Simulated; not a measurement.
# Band structure of 1T-BiSeBr bilayer, like faces together

1T-BiSeBr bilayer, like faces together; a = 4.074 Å in the plane. These bands were computed with LDA (a plane-wave cutoff of 420 eV and 12 × 12 × 1 k-points). Zero is the top of the valence band.

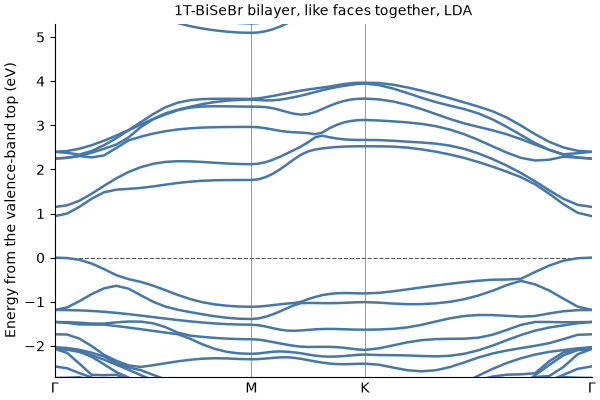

**Where on the path does the valence band peak?** At Γ.

**Where is the bottom of the conduction band?** At Γ.

**Is the gap on this path direct, and how large is it?** Direct, 0.94 eV.

LDA as a rule gives too small a gap, so the measured one is probably larger. Spin–orbit coupling is left out.

Run time: 29 s on 4 threads of Arm Neoverse V2, shared host (SCF, bands and DOS, LDA, BiSeBr, 6 atoms, k-mesh 12×12×1, cutoff 420 eV).
